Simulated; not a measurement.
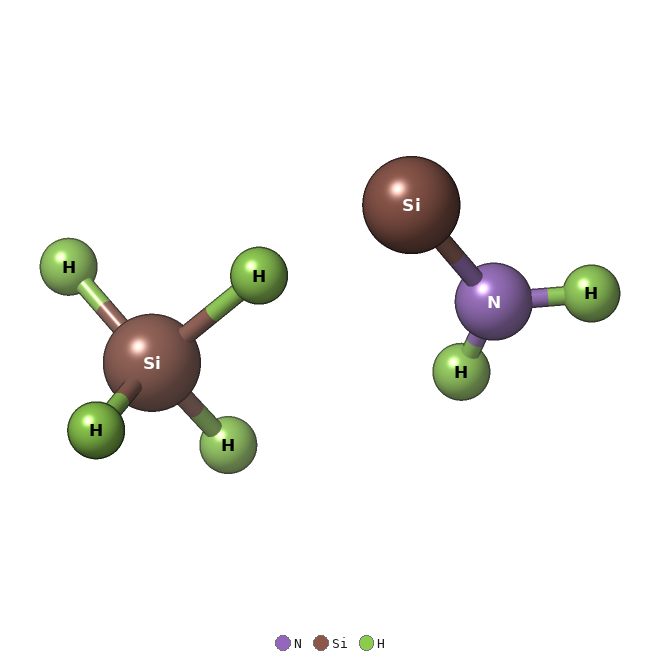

The species has charge +1 and is a spin singlet. The computed structure is the end point of a PBE0-D4/def2-TZVP optimisation. No frequency run is at hand to confirm it as a minimum. Properties computed with RHF-CCSD(T), frozen core/def2-TZVPP.

Question: Give the T1 diagnostic at this level.

Answer: 0.015.

The CCSD(T)/def2-TZVPP run behind this (9 atoms in its input) took 15 s on 2 threads of AMD EPYC 9R45. The host was shared, and the program was a development build.
